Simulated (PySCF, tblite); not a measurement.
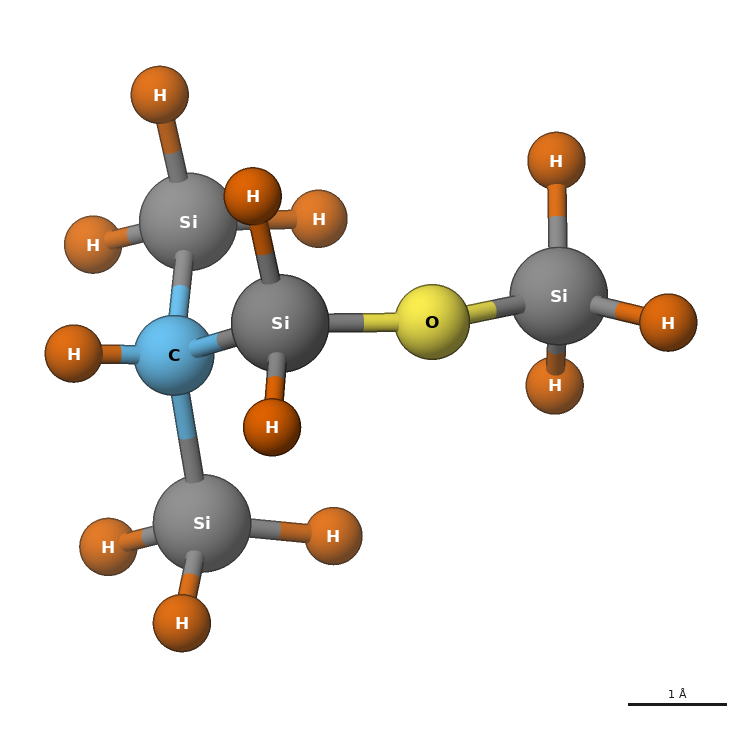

Every bond is drawn as one stick, whatever its order.

The computed structure is the end point of a GFN2-xTB optimisation. A GFN2-xTB frequency run at this geometry shows a minimum.

What does the picture show?

It has 18 atoms: 1 carbon, 12 hydrogen, 1 oxygen and 4 silicon (CH12OSi4). As SMILES it reads `[SiH3]O[SiH2]C([SiH3])[SiH3]`. It has no ring. Among its groups: Si–H bond, Si–O bond. This geometry has C1 symmetry. Coordination: 4 Si tetrahedral; 1 O bent; 1 C tetrahedral.

The parts below concern this one geometry. Atoms keep their numbers from picture to picture.

### Shape

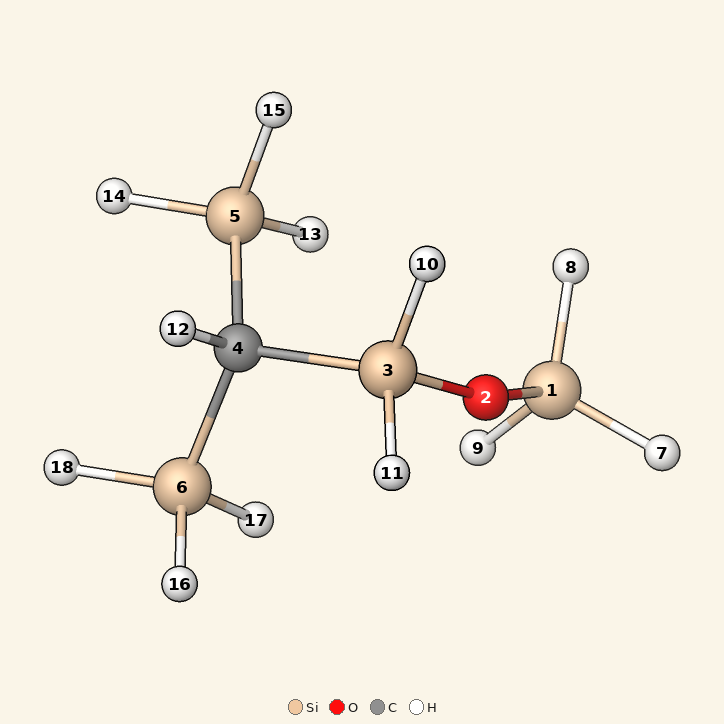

The atoms are numbered. A GFN2-xTB frequency run at this geometry shows a minimum.

List the bonds and their lengths. Leave out bonds to hydrogen.

```tsv
bond	length (Å)	order
Si1–O2	1.616	single
O2–Si3	1.620	single
Si3–C4	1.897	single
C4–Si5	1.901	single
C4–Si6	1.902	single
```

### NMR shielding

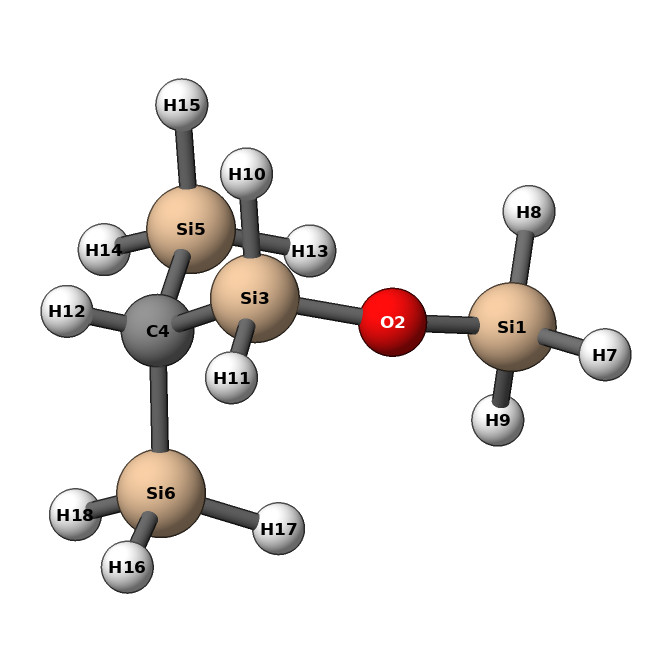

A GFN2-xTB frequency run at this geometry shows a minimum. Method: GIAO PBE0/pcSseg-1 NMR shielding, non-relativistic, gas phase (PySCF 2.14.0). Principal shieldings σ11 ≤ σ22 ≤ σ33, span Ω = σ33 − σ11, skew κ = 3(σiso − σ22)/Ω.

Give the shielding tensors of the O atoms.

```
atom    σ11    σ22    σ33   σiso      Ω      κ
  O2  236.8  350.1  381.4  322.8  144.6  −0.57
```

Shieldings and span in ppm.

### Electronic properties

A GFN2-xTB frequency run at this geometry shows a minimum. Level of theory: PBE0/pcSseg-1, gas phase (PySCF 2.14.0).

What is the HOMO energy (Kohn–Sham orbital)?

−8.37 eV.

Estimate the dipole moment.

0.60 D.

Estimate the HOMO–LUMO gap.

8.30 eV.

### Charges

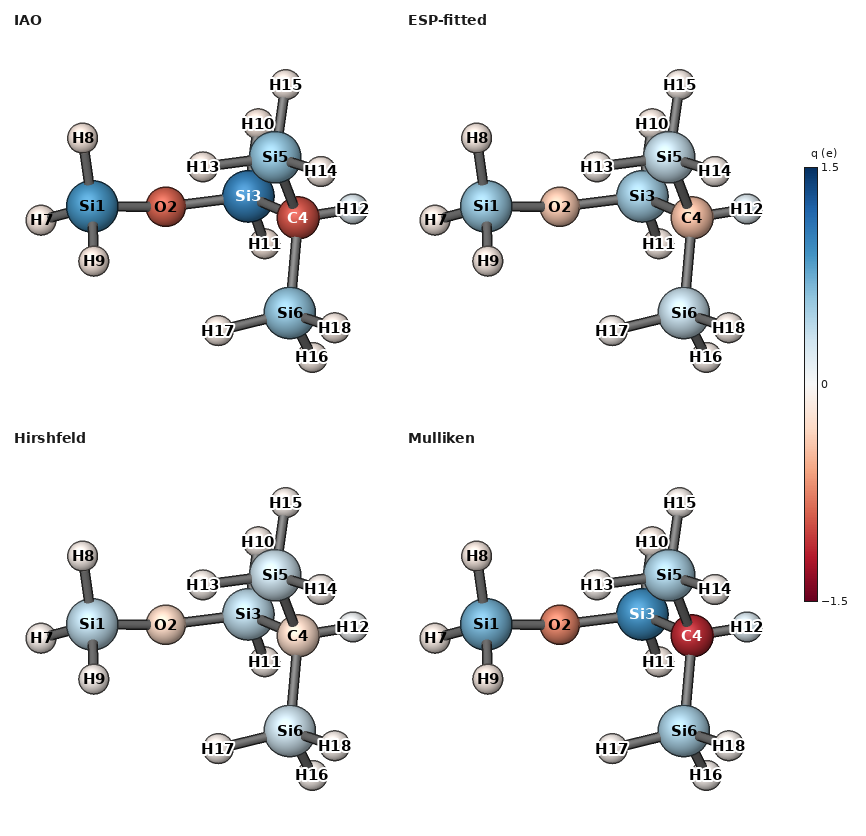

Atomic charges of one calculation by 4 schemes, on one colour scale. A GFN2-xTB frequency run at this geometry shows a minimum. Method: PBE0/pcSseg-1 (PySCF 2.14.0).

Which scheme gives the most polar picture (largest mean size of the charges)?

The IAO charges are the largest in size here, and the Hirshfeld charges the smallest.

On which atom do the schemes disagree most?

On C4 (from −1.12 to −0.28 e).

List the charges (e), one line for each set of equivalent atoms.

```json
{"atom": "Si1", "IAO": "0.88", "ESP-fitted": "0.56", "Hirshfeld": "0.39", "Mulliken": "0.71"}
{"atom": "O2", "IAO": "−0.89", "ESP-fitted": "−0.40", "Hirshfeld": "−0.30", "Mulliken": "−0.73"}
{"atom": "Si3", "IAO": "1.01", "ESP-fitted": "0.52", "Hirshfeld": "0.40", "Mulliken": "0.94"}
{"atom": "C4", "IAO": "−0.95", "ESP-fitted": "−0.44", "Hirshfeld": "−0.28", "Mulliken": "−1.12"}
{"atom": "Si5", "IAO": "0.59", "ESP-fitted": "0.35", "Hirshfeld": "0.31", "Mulliken": "0.47"}
{"atom": "Si6", "IAO": "0.60", "ESP-fitted": "0.33", "Hirshfeld": "0.31", "Mulliken": "0.48"}
{"atom": "H7", "IAO": "−0.14", "ESP-fitted": "−0.12", "Hirshfeld": "−0.08", "Mulliken": "−0.12"}
{"atom": "H8", "IAO": "−0.15", "ESP-fitted": "−0.12", "Hirshfeld": "−0.08", "Mulliken": "−0.12"}
{"atom": "H9", "IAO": "−0.15", "ESP-fitted": "−0.12", "Hirshfeld": "−0.08", "Mulliken": "−0.12"}
{"atom": "H10", "IAO": "−0.15", "ESP-fitted": "−0.11", "Hirshfeld": "−0.08", "Mulliken": "−0.11"}
{"atom": "H11", "IAO": "−0.14", "ESP-fitted": "−0.11", "Hirshfeld": "−0.08", "Mulliken": "−0.11"}
{"atom": "H12", "IAO": "0.17", "ESP-fitted": "0.17", "Hirshfeld": "0.05", "Mulliken": "0.20"}
{"atom": "H13", "IAO": "−0.12", "ESP-fitted": "−0.08", "Hirshfeld": "−0.07", "Mulliken": "−0.06"}
{"atom": "H14", "IAO": "−0.11", "ESP-fitted": "−0.09", "Hirshfeld": "−0.08", "Mulliken": "−0.06"}
{"atom": "H15", "IAO": "−0.11", "ESP-fitted": "−0.09", "Hirshfeld": "−0.08", "Mulliken": "−0.06"}
{"atom": "H16", "IAO": "−0.11", "ESP-fitted": "−0.09", "Hirshfeld": "−0.08", "Mulliken": "−0.07"}
{"atom": "H17", "IAO": "−0.12", "ESP-fitted": "−0.07", "Hirshfeld": "−0.07", "Mulliken": "−0.06"}
{"atom": "H18", "IAO": "−0.11", "ESP-fitted": "−0.09", "Hirshfeld": "−0.08", "Mulliken": "−0.07"}
```

### Quadrupole coupling

A GFN2-xTB frequency run at this geometry shows a minimum. Electric field gradients from the ground-state density, PBE0/pcSseg-1 (PySCF 2.14.0), non-relativistic apart from any core potentials.

Give the largest field-gradient component, the quadrupole coupling constant and the asymmetry for 17O at O2 (Q = −25.6 mb), 2H at H7 (Q = 2.86 mb), 2H at H8 (Q = 2.86 mb), 2H at H9 (Q = 2.86 mb), 2H at H10 (Q = 2.86 mb).

| atom | V_zz (a.u.) | e²qQ/h (MHz) | η |
| --- | --- | --- | --- |
| O2 | 1.107 | −6.66 | 0.08 |
| H7 | 0.161 | 0.108 | 0.02 |
| H8 | 0.160 | 0.107 | 0.04 |
| H9 | 0.159 | 0.107 | 0.03 |
| H10 | 0.158 | 0.106 | 0.01 |

Mulliken values depend strongly on the basis set and can even reverse the polarity of a bond. The geometry is semi-empirical. Around Si such bond lengths and angles can be off by a tenth of an ångström or more and by several degrees, and values that hang on the shape move with them.

Wall time with 18 atoms in the input: PBE0/pcSseg-1 NMR shielding in PySCF, 57 s, on one thread of Intel Xeon Platinum 8259CL. The hosts were shared, so the times are rough.
